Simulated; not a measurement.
TiH2Cl2OF2: geometry relaxation

- system: TiH2Cl2OF2
- method: RKS r2SCAN-D4/def2-SVP

The input holds or restrains some coordinates. It belongs to a series of runs on one base structure; here: pulled along the bonds that form and break, towards end A. Figures and captions count atoms from 1; the log counts them from 0 in places.

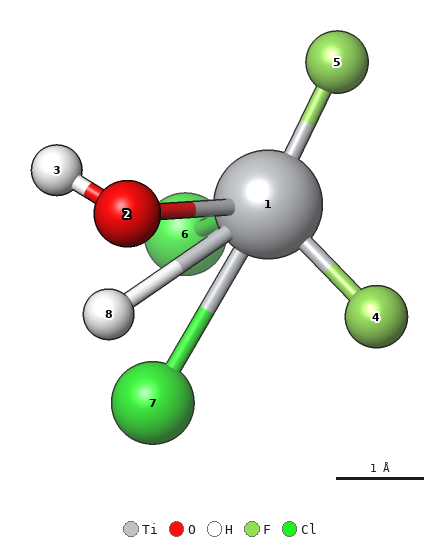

Fig. 1: The starting structure (ball-and-stick view, seen at a tilt; atoms are numbered from 1 in the order of the input). Sticks mark near contacts.

## The input
```yaml
crystal:
  periodic: [false, false, false]
  atoms:
    - { symbol: Ti, position_ang: [0.0, 0.0, 0.0] }
    - { symbol: O, position_ang: [0.0, 0.0, 2.27] }
    - { symbol: H, position_ang: [-0.9095, -0.2814, 2.6071] }
    - { symbol: F, position_ang: [1.7257, 0.0, -0.6094] }
    - { symbol: F, position_ang: [-0.8619, 1.4933, -0.6094] }
    - { symbol: Cl, position_ang: [-1.1163, -1.9339, -0.7892] }
    - { symbol: Cl, position_ang: [0.9935, -2.3309, 0.8419] }
    - { symbol: H, position_ang: [0.5174, -1.2138, 2.0419] }
basis:
  gaussian: { orbitals: def2-SVP }
hamiltonian:
  xc: r2scan
  dispersion: d4
relax:
  f_tol: 0.15
  max_steps: 25
  restrain:
    - { distance: [0, 6], at: 3.57, k: 30.0 }
    - { distance: [7, 1], at: 2.21, k: 30.0 }
    - { distance: [0, 1], at: 1.92, k: 30.0 }
    - { distance: [7, 6], at: 1.37, k: 30.0 }
```

Machine: 4 threads of Arm Neoverse V1, 24 GiB of memory available, shared host.

Run as:
```bash
dft run input.yaml --threads 4 --pin off --max-ram 5120MiB --backend cpu --events-out ev --progress --plain --runs-dir out
```

## Log
```
The last accepted step is kept in [file] (removed where the run ends without a failure and the disk answers)
Engine: dft, aarch64-unknown-linux-gnu
Functional definition: r2SCAN
  parameter k0 = 0.174
  parameter k1 = 0.065
  parameter a1 = 4.9479
  exchange = r2scan_x(k0 = k0, k1 = k1, a1 = a1)
  correlation = r2scan_c
1325 factors; their error is unknown
mean field evaluation 1: about -55645.0213 eV, gradient 7.7e1 eV
mean field evaluation 2: about -55031.4199 eV, gradient 4.5e2 eV
mean field evaluation 4: about -55589.7810 eV, gradient 1.8e2 eV
mean field evaluation 8: about -55657.2268 eV, gradient 4.2e-2 eV
mean field evaluation 16: about -55631.0450 eV, gradient 7.6e1 eV
mean field -55657.16898797 eV, -2045.3632345239 hartree, gradient 1.6e-5 eV, S^2 0.000000; 3 other end points of the search recorded, 0 dependent functions left out
the calculation of the forces begins
reference -55657.16903200 eV, -2045.3632361417 hartree; 42, 42 occupied and 77, 77 virtual orbitals, 1325 factors
relax step   1: F+E_penalty+E_count = -55657.22421877 eV  Δ(F+E_penalty+E_count) = +0.000e0 eV  max|allowed force component| = 2.897e0 eV/Å  E_restraint = 27.07147235 eV  max|allowed force component, restraints' pulls added| = 2.918e1 eV/Å  Δτ_max = 0.0000 Å  (109 SCF iters, accepted)
  distance Ti 0 - Cl 6 = 2.6700 Å
  distance H 7 - O 1 = 1.3390 Å
  distance Ti 0 - O 1 = 2.2700 Å
  distance H 7 - Cl 6 = 1.7072 Å
these checks for a lower state are left out or cut short: starts, cluster_reference, orbital_swaps, neighbouring_geometries, increment
1325 factors; their error is unknown
mean field evaluation 32: about -55657.3460 eV, gradient 1.9e-1 eV
mean field -55657.34661387 eV, -2045.3697621552 hartree, gradient 4.9e-5 eV, S^2 0.000000; 0 other end points of the search recorded, 0 dependent functions left out
[... from here on the field's lines of each further geometry are left out, up to the last ...]
relax step   2: F+E_penalty+E_count = -55657.40196711 eV  Δ(F+E_penalty+E_count) = -1.777e-1 eV  max|allowed force component| = 3.196e0 eV/Å  E_restraint = 12.36494033 eV  max|allowed force component, restraints' pulls added| = 2.118e1 eV/Å  Δτ_max = 0.1949 Å  (43 SCF iters, accepted)
relax step   3: F+E_penalty+E_count = -55657.87966752 eV  Δ(F+E_penalty+E_count) = -4.777e-1 eV  max|allowed force component| = 4.887e0 eV/Å  E_restraint = 3.71659650 eV  max|allowed force component, restraints' pulls added| = 1.017e1 eV/Å  Δτ_max = 0.1948 Å  (43 SCF iters, accepted)
relax step   4: F+E_penalty+E_count = -55658.81822002 eV  Δ(F+E_penalty+E_count) = -9.386e-1 eV  max|allowed force component| = 4.287e0 eV/Å  E_restraint = 0.42355016 eV  max|allowed force component, restraints' pulls added| = 3.914e0 eV/Å  Δτ_max = 0.1948 Å  (41 SCF iters, accepted)
relax step   5: F+E_penalty+E_count = -55659.58134612 eV  Δ(F+E_penalty+E_count) = -7.631e-1 eV  max|allowed force component| = 1.589e0 eV/Å  E_restraint = 0.06644052 eV  max|allowed force component, restraints' pulls added| = 9.704e-1 eV/Å  Δτ_max = 0.1946 Å  (39 SCF iters, accepted)
relax step   6: F+E_penalty+E_count = -55659.65883397 eV  Δ(F+E_penalty+E_count) = -7.749e-2 eV  max|allowed force component| = 1.773e0 eV/Å  E_restraint = 0.05940466 eV  max|allowed force component, restraints' pulls added| = 8.900e-1 eV/Å  Δτ_max = 0.1945 Å  (40 SCF iters, accepted)
relax step   7: F+E_penalty+E_count = -55659.72341375 eV  Δ(F+E_penalty+E_count) = -6.458e-2 eV  max|allowed force component| = 1.796e0 eV/Å  E_restraint = 0.06519358 eV  max|allowed force component, restraints' pulls added| = 2.443e-1 eV/Å  Δτ_max = 0.1996 Å  (40 SCF iters, accepted)
relax step   8: F+E_penalty+E_count = -55659.73037038 eV  Δ(F+E_penalty+E_count) = -6.957e-3 eV  max|allowed force component| = 1.850e0 eV/Å  E_restraint = 0.06589591 eV  max|allowed force component, restraints' pulls added| = 3.092e-1 eV/Å  Δτ_max = 0.0553 Å  (34 SCF iters, accepted)
relax step   9: F+E_penalty+E_count = -55659.71374642 eV  Δ(F+E_penalty+E_count) = +1.662e-2 eV  max|allowed force component| = 1.672e0 eV/Å  E_restraint = 0.06536020 eV  max|allowed force component, restraints' pulls added| = 1.330e0 eV/Å  Δτ_max = 0.1951 Å  (40 SCF iters, rejected (line search))
relax step  10: F+E_penalty+E_count = -55659.73987845 eV  Δ(F+E_penalty+E_count) = -9.508e-3 eV  max|allowed force component| = 1.715e0 eV/Å  E_restraint = 0.06641400 eV  max|allowed force component, restraints' pulls added| = 1.148e-1 eV/Å  Δτ_max = 0.0848 Å  (34 SCF iters, accepted)
relax step  11: F+E_penalty+E_count = -55659.74179464 eV  Δ(F+E_penalty+E_count) = -1.916e-3 eV  max|allowed force component| = 1.670e0 eV/Å  E_restraint = 0.06542149 eV  max|allowed force component, restraints' pulls added| = 5.180e-1 eV/Å  Δτ_max = 0.0978 Å  (34 SCF iters, accepted)
relax step  12: F+E_penalty+E_count = -55659.75508165 eV  Δ(F+E_penalty+E_count) = -1.329e-2 eV  max|allowed force component| = 1.621e0 eV/Å  E_restraint = 0.06765989 eV  max|allowed force component, restraints' pulls added| = 7.379e-2 eV/Å  Δτ_max = 0.1499 Å  (40 SCF iters, accepted)
relax step  13: F+E_penalty+E_count = -55659.69953726 eV  Δ(F+E_penalty+E_count) = +5.554e-2 eV  max|allowed force component| = 1.649e0 eV/Å  E_restraint = 0.05025009 eV  max|allowed force component, restraints' pulls added| = 1.081e0 eV/Å  Δτ_max = 0.1965 Å  (40 SCF iters, rejected (line search))
relax step  14: F+E_penalty+E_count = -55659.74852582 eV  Δ(F+E_penalty+E_count) = +6.556e-3 eV  max|allowed force component| = 1.674e0 eV/Å  E_restraint = 0.06156298 eV  max|allowed force component, restraints' pulls added| = 3.451e-1 eV/Å  Δτ_max = 0.0958 Å  (34 SCF iters, rejected (line search))
the calculation of the forces begins
reference -55659.70124602 eV, -2045.4562932907 hartree; 42, 42 occupied and 77, 77 virtual orbitals, 1325 factors
relax step  15: F+E_penalty+E_count = -55659.75503538 eV  Δ(F+E_penalty+E_count) = +4.627e-5 eV  max|allowed force component| = 1.663e0 eV/Å  E_restraint = 0.06614449 eV  max|allowed force component, restraints' pulls added| = 9.087e-2 eV/Å  Δτ_max = 0.0464 Å  (33 SCF iters, accepted)
```

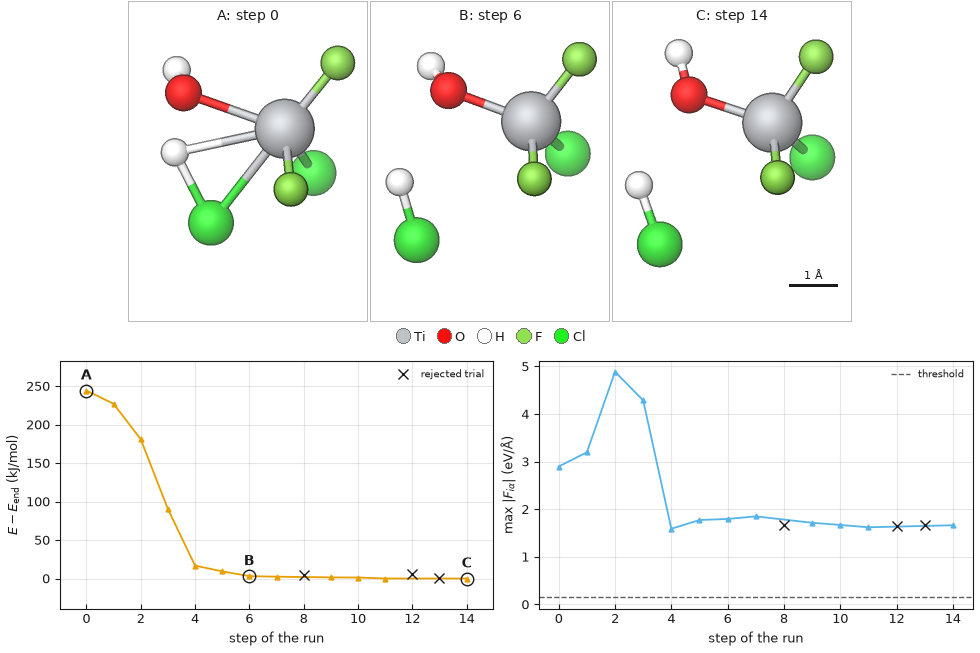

Fig. 2: Frames of the restrained relaxation (ball-and-stick view, seen at a tilt) above the curves, on which the letters mark them (the first geometry is step 0 here and step 1 in the log).

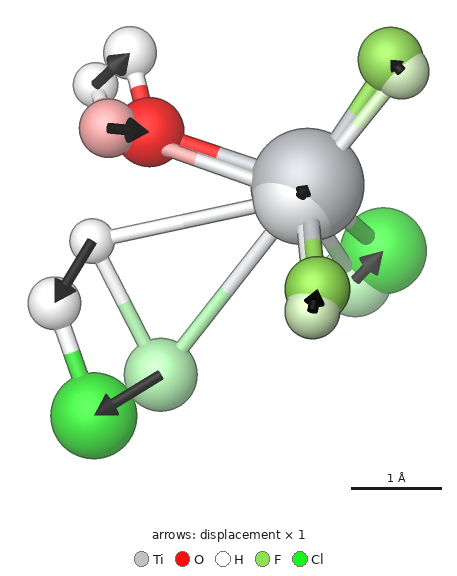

Fig. 3: Start (faint) and end (solid) with the displacements as black arrows, at true length (ball-and-stick view, seen at a tilt). The two geometries are laid on each other by the best rigid fit. The atom that moves furthest after the best rigid fit is Cl7 (0.88 Å). By element the largest moves are Cl 0.88 Å, H 0.82 Å, O 0.50 Å, F 0.28 Å, Ti 0.17 Å. Distances before and after: Ti1–Cl7 2.670 → 3.568 Å, Ti1–H8 2.431 → 3.158 Å, Ti1–O2 2.270 → 1.865 Å, Cl7–H8 1.707 → 1.333 Å. New bonds form: Cl7–H8 (1.71 → 1.33 Å). Bonds break: Ti1–Cl7 (2.67 → 3.57 Å). Among the angles that change: Ti1–O2–H3 109.5° → 122.5°, F4–Ti1–Cl6 109.5° → 112.7°, O2–Ti1–F5 109.5° → 106.3°. After 14 geometry steps the energy has fallen by 244.2 kJ/mol. The largest force component goes from 2.9 to 1.7 eV/Å. The line search rejected the trial steps at points 8, 12, 13 (counted from 0) and went back. (Atoms are counted from 1 in the order of the input.)

```
  distance Ti 0 - Cl 6 = 3.5678 Å
  distance H 7 - O 1 = 2.2056 Å
  distance Ti 0 - O 1 = 1.8651 Å
  distance H 7 - Cl 6 = 1.3329 Å
1325 factors; their error is unknown
mean field -55659.70120284 eV, -2045.4562917040 hartree, gradient 1.4e-5 eV, S^2 0.000000; 1 other end points of the search recorded, 0 dependent functions left out
the calculation of the forces begins
reference -55659.70124602 eV, -2045.4562932907 hartree; 42, 42 occupied and 77, 77 virtual orbitals, 1325 factors
Total energy: -55659.75507856 eV, -2045.4582716000 hartree
Atom 0 at    -0.159887     0.060283    -0.015257 Å, force    -0.033045    -0.162031     1.663168 eV/Å
Atom 1 at    -0.225740    -0.078028     1.843554 Å, force     0.037813     0.053499    -1.578702 eV/Å
Atom 2 at    -0.967621     0.266936     2.366438 Å, force     0.087282    -0.026872    -0.047961 eV/Å
Atom 3 at     1.477570     0.113978    -0.573073 Å, force     0.001434    -0.002755     0.002817 eV/Å
Atom 4 at    -0.915374     1.566445    -0.417137 Å, force     0.002002    -0.015915     0.008555 eV/Å
Atom 5 at    -1.333092    -1.509623    -0.986818 Å, force     0.001572     0.000716    -0.003779 eV/Å
Atom 6 at     1.512210    -2.781472     1.347805 Å, force    -0.494032     0.798675     0.689488 eV/Å
Atom 7 at     0.960833    -1.905218     2.187388 Å, force     0.396974    -0.645317    -0.733585 eV/Å
Dipole moment:    -0.321551     0.290361     0.456207 e Å
```

## Trajectory as extended XYZ (Å, eV, eV/Å), 15 frames, from step=1 to step=15
```
8
Properties=species:S:1:pos:R:3:forces:R:3 step=1 energy=-55657.22422
Ti    0.0000    0.0000    0.0000    1.3769  -1.5485  -0.4250
O     0.0000    0.0000    2.2700   -0.8442  -2.3233  -1.9579
H    -0.9095   -0.2814    2.6071    1.3590   0.6028  -0.4884
F     1.7257    0.0000   -0.6094   -2.8971   0.7867   0.6356
F    -0.8619    1.4933   -0.6094    1.1138  -1.9444   0.9792
Cl   -1.1163   -1.9339   -0.7892   -0.7916   2.5585  -0.6970
Cl    0.9935   -2.3309    0.8419    0.9226   0.7479   2.3951
H     0.5174   -1.2138    2.0419   -0.2394   1.1201  -0.4417
8
Properties=species:S:1:pos:R:3:forces:R:3 step=2 energy=-55657.40197
Ti   -0.0401    0.1167    0.0215    1.8764  -3.1959   0.8602
O    -0.0592    0.1016    2.1915   -1.0316  -1.4548  -2.3542
H    -0.9010   -0.2735    2.6032    1.1851   0.8064  -0.7319
F     1.6888    0.0101   -0.6008   -2.9448   0.8488   0.8688
F    -0.8682    1.5057   -0.6123    0.3142  -0.3982   0.2725
Cl   -1.1198   -1.8991   -0.7923   -0.1203   2.7202   0.0009
Cl    1.0622   -2.4639    0.9667    0.1070   1.5650   2.5714
H     0.5863   -1.3643    1.9755    0.6140  -0.8916  -1.4877
8
Properties=species:S:1:pos:R:3:forces:R:3 step=3 energy=-55657.87967
Ti   -0.0756    0.2062    0.0490    2.6316  -4.8869   1.9805
O    -0.1294    0.2141    2.1043   -1.2436  -1.2171  -2.3611
H    -0.8871   -0.2608    2.5898    1.3119   1.0968  -1.0613
F     1.6485    0.0225   -0.5861   -2.7914   0.8838   1.0033
F    -0.8725    1.5163   -0.6164   -0.7908   1.4926  -0.6624
Cl   -1.1161   -1.8607   -0.7857    0.1629   2.6676   0.3636
Cl    1.1127   -2.5682    1.0639   -0.0781   1.4351   2.1342
H     0.6684   -1.5361    1.9341    0.7975  -1.4719  -1.3968
8
Properties=species:S:1:pos:R:3:forces:R:3 step=4 energy=-55658.81822
Ti   -0.1110    0.2426    0.0632    1.9545  -4.2872   1.5345
O    -0.1918    0.2687    1.9857   -0.8648  -1.0072  -1.6818
H    -0.8604   -0.2278    2.5500    0.9601   0.9475  -0.9840
F     1.5807    0.0542   -0.5540   -2.0050   0.6959   0.8418
F    -0.8910    1.5533   -0.6297   -0.8052   1.5441  -0.6863
Cl   -1.1103   -1.7679   -0.7658    0.3238   2.2024   0.5614
Cl    1.1871   -2.7073    1.1782   -0.0784   0.8502   1.1247
H     0.7456   -1.6825    1.9254    0.5150  -0.9458  -0.7102
8
Properties=species:S:1:pos:R:3:forces:R:3 step=5 energy=-55659.58135
Ti   -0.1478    0.1684    0.0139    1.1108  -0.6848   1.5893
O    -0.2036    0.2281    1.8791   -0.6010  -0.8347  -1.0024
H    -0.8585   -0.1889    2.4971    0.6433   0.6023  -0.7579
F     1.5308    0.1223   -0.5112   -0.8203   0.1724   0.2727
F    -0.8960    1.5751   -0.6210   -0.2692   0.4741  -0.2171
Cl   -1.1590   -1.6110   -0.7468   -0.2094   0.2057  -0.0403
Cl    1.2811   -2.8179    1.3079   -0.3177   0.8797   0.6533
H     0.8018   -1.7429    1.9338    0.4636  -0.8146  -0.4977
8
Properties=species:S:1:pos:R:3:forces:R:3 step=6 energy=-55659.65883
Ti   -0.1517    0.1425   -0.0119    0.2256  -0.1239   1.7732
O    -0.2061    0.1441    1.8522   -0.7590  -0.5959  -0.8933
H    -0.9482   -0.1491    2.4482    0.8900   0.4526  -0.8484
F     1.5072    0.1142   -0.5199   -0.1546   0.0549   0.0431
F    -0.8675    1.6114   -0.5858   -0.0691   0.0314  -0.0467
Cl   -1.2539   -1.5634   -0.8000   -0.1508   0.0599  -0.0892
Cl    1.2993   -2.8344    1.3389   -0.2847   1.1216   0.7559
H     0.9698   -1.7321    2.0311    0.3025  -1.0007  -0.6947
8
Properties=species:S:1:pos:R:3:forces:R:3 step=7 energy=-55659.72341
Ti   -0.1557    0.1093   -0.0235   -0.1104  -0.0583   1.6768
O    -0.2156    0.0568    1.8410    0.3370  -0.0915  -1.7956
H    -0.9765   -0.1378    2.4008   -0.2093   0.0346   0.0545
F     1.4895    0.0663   -0.5600   -0.0383   0.0117   0.0189
F    -0.8342    1.6202   -0.5428    0.0343  -0.0794   0.0444
Cl   -1.3912   -1.4660   -0.9073    0.0395   0.0586   0.0349
Cl    1.4003   -2.7770    1.3979   -0.3130   0.8758   0.6203
H     1.0322   -1.7385    2.1468    0.2603  -0.7515  -0.6542
8
Properties=species:S:1:pos:R:3:forces:R:3 step=8 energy=-55659.73037
Ti   -0.1537    0.1005   -0.0168   -0.0979  -0.0507   1.6819
O    -0.2214    0.0406    1.8467    0.4418  -0.0722  -1.8502
H    -1.0017   -0.0890    2.3950   -0.2857   0.0203   0.1287
F     1.4909    0.0668   -0.5536   -0.0082  -0.0075   0.0172
F    -0.8309    1.6107   -0.5342    0.0042  -0.0352   0.0389
Cl   -1.3929   -1.4667   -0.9028    0.0153   0.0149   0.0069
Cl    1.4180   -2.7836    1.3866   -0.3204   0.8866   0.6112
H     1.0406   -1.7459    2.1320    0.2509  -0.7562  -0.6346
8
Properties=species:S:1:pos:R:3:forces:R:3 step=9 energy=-55659.71375 accepted=F
Ti   -0.1510    0.0743   -0.0072   -0.0862  -0.1276   1.6719
O    -0.2272   -0.0299    1.8512   -1.1461   0.1797  -0.7875
H    -1.0783    0.0886    2.3691    1.3303  -0.1641  -0.8148
F     1.4869    0.0695   -0.5549    0.1211  -0.0549  -0.0172
F    -0.8265    1.5917   -0.4898   -0.0885   0.0881   0.0235
Cl   -1.4054   -1.4685   -0.9071   -0.0248  -0.0609  -0.0580
Cl    1.4959   -2.7862    1.3484   -0.4202   0.9483   0.7104
H     1.0545   -1.8060    2.1432    0.3144  -0.8085  -0.7284
8
Properties=species:S:1:pos:R:3:forces:R:3 step=10 energy=-55659.73988
Ti   -0.1539    0.0906   -0.0145   -0.0207  -0.0932   1.6825
O    -0.2186    0.0106    1.8476    0.2574  -0.0714  -1.7151
H    -1.0232   -0.0080    2.3823   -0.1135   0.0479   0.0369
F     1.4892    0.0702   -0.5562   -0.0066  -0.0172   0.0120
F    -0.8368    1.6027   -0.5124   -0.0322   0.0128   0.0262
Cl   -1.3934   -1.4706   -0.9076   -0.0035  -0.0112  -0.0154
Cl    1.4549   -2.7803    1.3695   -0.3681   0.8718   0.6435
H     1.0308   -1.7819    2.1442    0.2871  -0.7394  -0.6706
8
Properties=species:S:1:pos:R:3:forces:R:3 step=11 energy=-55659.74180
Ti   -0.1535    0.0787   -0.0120    0.0092  -0.1283   1.6700
O    -0.2191   -0.0247    1.8484   -0.3579   0.0462  -1.3177
H    -1.0427    0.0870    2.3695    0.5014  -0.0376  -0.3235
F     1.4890    0.0741   -0.5567   -0.0069  -0.0225   0.0060
F    -0.8492    1.5925   -0.4833   -0.0427   0.0309   0.0223
Cl   -1.3895   -1.4768   -0.9200   -0.0091  -0.0248  -0.0303
Cl    1.4840   -2.7826    1.3538   -0.4111   0.8876   0.6858
H     1.0298   -1.8150    2.1531    0.3170  -0.7516  -0.7128
8
Properties=species:S:1:pos:R:3:forces:R:3 step=12 energy=-55659.75508
Ti   -0.1578    0.0641   -0.0137   -0.0154  -0.0930   1.6207
O    -0.2140   -0.0599    1.8460    0.0643  -0.0033  -1.5998
H    -0.9779    0.2221    2.3726    0.0421   0.0076  -0.0216
F     1.4771    0.1121   -0.5788    0.0004  -0.0095   0.0136
F    -0.9082    1.5689   -0.4336    0.0086  -0.0352   0.0288
Cl   -1.3393   -1.5009   -0.9806   -0.0077  -0.0186   0.0039
Cl    1.5015   -2.7827    1.3540   -0.4704   0.7974   0.6745
H     0.9674   -1.8905    2.1870    0.3782  -0.6455  -0.7201
8
Properties=species:S:1:pos:R:3:forces:R:3 step=13 energy=-55659.69954 accepted=F
Ti   -0.1679    0.0459   -0.0184   -0.0556  -0.1569   1.6495
O    -0.2357   -0.1135    1.8391   -0.9646   0.8580  -0.7549
H    -0.9085    0.4060    2.3755    1.0808  -0.8410  -0.8603
F     1.4681    0.1344   -0.5789   -0.0134   0.0190  -0.0022
F    -0.9525    1.5508   -0.3769    0.0454  -0.0791  -0.0004
Cl   -1.2973   -1.5384   -1.0242    0.0111   0.0279   0.0192
Cl    1.5709   -2.7600    1.3369   -0.8523   0.9341   0.9593
H     0.8718   -1.9919    2.1998    0.7488  -0.7619  -1.0101
8
Properties=species:S:1:pos:R:3:forces:R:3 step=14 energy=-55659.74853 accepted=F
Ti   -0.1611    0.0568   -0.0173   -0.0348  -0.1782   1.6735
O    -0.2287   -0.0925    1.8408   -0.2157   0.2213  -1.3881
H    -0.9492    0.3131    2.3634    0.3375  -0.1827  -0.2290
F     1.4758    0.1227   -0.5763   -0.0039   0.0001  -0.0032
F    -0.9256    1.5632   -0.4026    0.0079  -0.0309   0.0030
Cl   -1.3242   -1.5205   -0.9909    0.0068   0.0118  -0.0082
Cl    1.5376   -2.7700    1.3432   -0.6005   0.8185   0.7588
H     0.9243   -1.9395    2.1927    0.5028  -0.6599  -0.8069
8
Properties=species:S:1:pos:R:3:forces:R:3 step=15 energy=-55659.75504
Ti   -0.1599    0.0603   -0.0153   -0.0330  -0.1620   1.6632
O    -0.2257   -0.0780    1.8436    0.0378   0.0535  -1.5787
H    -0.9676    0.2669    2.3664    0.0873  -0.0269  -0.0480
F     1.4776    0.1140   -0.5731    0.0014  -0.0028   0.0028
F    -0.9154    1.5664   -0.4171    0.0020  -0.0159   0.0086
Cl   -1.3331   -1.5096   -0.9868    0.0016   0.0007  -0.0038
Cl    1.5122   -2.7815    1.3478   -0.4940   0.7987   0.6895
H     0.9608   -1.9052    2.1874    0.3970  -0.6453  -0.7336
```

## Summary

```csv
quantity,value
outcome,converged under the restraints of the input
total energy,−55659.7551 eV
mean-field energy,−55659.7012 eV
"largest force (length of the vector) at the end, held atoms and coordinates included",1.671 eV/Å
wall time,64 s (CPU time 4.1 min)
peak memory,0.23 GiB
```
